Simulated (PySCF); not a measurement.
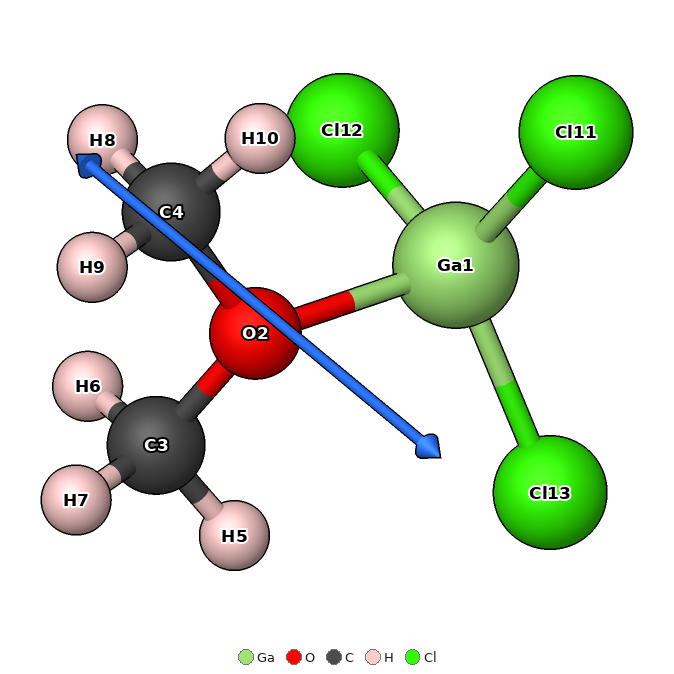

The double arrow shows the direction of the transition dipole to excited singlet state 7 (its length means nothing). The computed structure is the end point of a PBE0-D3(BJ)/def2-SVP optimisation. No frequency run is at hand to confirm it as a minimum. Method: TDDFT CAM-B3LYP/def2-SVPD, vertical, gas phase, core orbitals frozen in the response (PySCF 2.14.0).

> How is the transition polarised?

Nearly parallel to the Ga1–Cl12 bond.

> Give its energy, strength and character.

8.17 eV (152 nm), oscillator strength 0.024, mainly HOMO−6 → LUMO (weight 0.74); transition dipole 0.88 D.

Timing: the TDDFT CAM-B3LYP/def2-SVPD run behind this (13 atoms in its input) needed 7 min of wall time on one thread of Arm Neoverse V1, with a peak memory of 1.4 GiB. The host was shared with other jobs, which can slow a run.
